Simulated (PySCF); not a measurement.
# C7H10OSi: what the fields show

Input

```
{"job": {"kind": "uv", "xc": "wB97X-D", "basis": "def2-SVPD", "dynamic": true, "nstates": 6, "ntriplets": 0}, "charge": 0, "multiplicity": 1}
C     -3.281583     0.677080    -0.009613
C     -1.806964     0.432449    -0.152199
C     -1.285539    -0.867557    -0.166361
C      0.080368    -1.103541    -0.266811
C      0.971607    -0.030970    -0.357981
O      2.292746    -0.311218    -0.457793
Si     3.580799     0.753393    -0.586607
C      0.471300     1.273954    -0.349314
C     -0.900835     1.492642    -0.248238
H     -3.870096    -0.152909    -0.427391
H     -3.568771     0.779418     1.050619
H     -3.588735     1.601555    -0.520209
H     -1.967989    -1.719798    -0.099551
H      0.482439    -2.118412    -0.281049
H      4.788489    -0.107667    -0.668329
H      3.651884     1.647117     0.608268
H      3.452181     1.594969    -1.814221
H      1.151614     2.127138    -0.426086
H     -1.273595     2.520961    -0.246744
```

Command:

```sh
OMP_NUM_THREADS=1 python probes_run.py task.json out
```

Geometry: PBE0-D3(BJ)/def2-SVP.

The calculation used PySCF 2.14.0, wB97X-D/def2-SVPD, SCF density, gas phase.

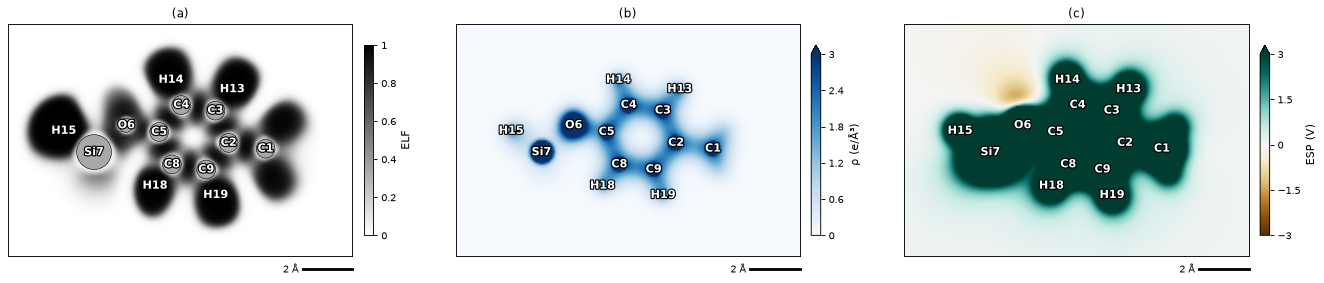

Figure 1. (a) electron localisation function; (b) total electron density; (c) electrostatic potential on the plane of atoms O6, C5 and C8. Grey discs cover the atomic cores in the ELF map.

What does the map show?

Answer. Atoms in the plane: C, O, Si and H. C–O (1.35 Å): ρ is about 2.3 e/Å³ halfway, with its minimum of 1.9 e/Å³ about 0.5 Å from C; the ELF peaks at about 0.90 between the atoms (a polar covalent bond). C–C (1.39 Å): ρ at the midpoint is about 2.1 e/Å³; the ELF peaks at about 0.95 between the atoms; localised, covalent bonding. Si–O (1.68 Å): the density is about 1 e/Å³ at the midpoint; the ELF peaks at about 0.90 between the atoms; a shared but strongly polarised pair. C–H (1.09 Å): the density is about 2 e/Å³ at the midpoint; the ELF climbs to about 1 towards the hydrogen, as it does in any bond to H (an ordinary covalent bond to hydrogen). C–C (1.50 Å): ρ at the midpoint is about 1.7 e/Å³; the ELF peaks at about 0.95 between the atoms (a shared electron pair). The ELF also peaks beside O6, away from the bonds: lone-pair regions. In this plane, outside the dense part of the molecule, the potential is most negative (−1.4 V) near O6.

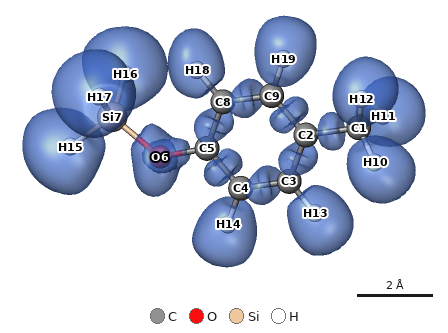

Figure 2. Isosurface of the electron localisation function at 0.75 (blue), seen at a tilt. Only the valence region is drawn (cores and ρ < 0.01 e/Å³ removed).

Identify the bonds, lone pairs and shells in this picture.

Answer. The surface consists of seven regions between bonded C–C atoms (shared pairs), ten regions around hydrogen nuclei and one region on O in which the atom's valence shell and bonds are merged.

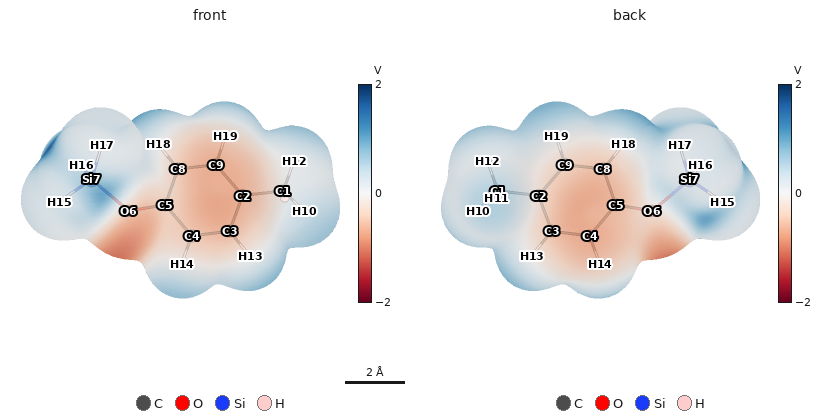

Figure 3. The electrostatic potential painted on the density surface at 0.002 e/bohr³, seen from the front and from behind; red is negative and blue positive.

Describe the electrostatic potential map.

Answer. The most negative region (about −1.0 V, or −23 kcal/mol for a unit charge) lies over O6, the most positive (about +1.6 V, or +37 kcal/mol for a unit charge) over Si7. O6 is a likely acceptor of a hydrogen bond.

Run time: the TDDFT wB97X-D/def2-SVPD run behind this (19 atoms in its input) took 2.6 min on one thread of Arm Neoverse N1, with a peak memory of 1.2 GiB. The host was shared, so the time is rough.
